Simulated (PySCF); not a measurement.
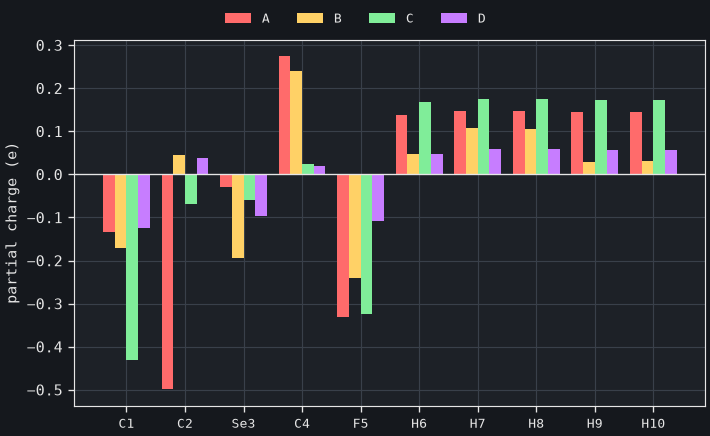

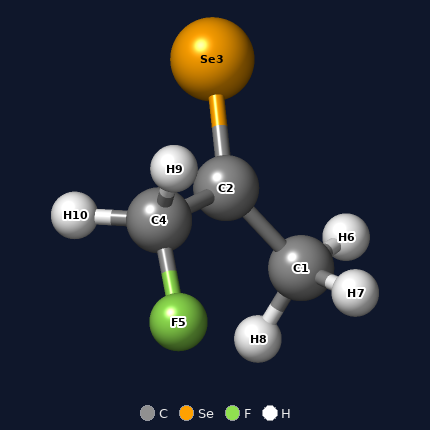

Atomic charges of C₃H₅FSe, SMILES CC(=[Se])CF by 4 schemes, PBE0/pcSseg-1 in PySCF, at a GFN2-xTB geometry (no frequency check).

### The schemes are ESP fit, Hirshfeld, IAO and Mulliken. Which series is which?

A: Mulliken (Se3 −0.03 e); B: ESP fit (Se3 −0.19 e); C: IAO (Se3 −0.06 e); D: Hirshfeld (Se3 −0.10 e).

Known limits of this run: the tight-binding geometry is rougher than a DFT one and adds to the error; one conformer of a flexible molecule.

Run time: the PBE0/pcSseg-1 NMR shielding run behind this (10 atoms in its input) took 21 s of wall time on one thread of Arm Neoverse N1, with a peak memory of 0.71 GiB. The host was shared with other jobs, which can slow a run.
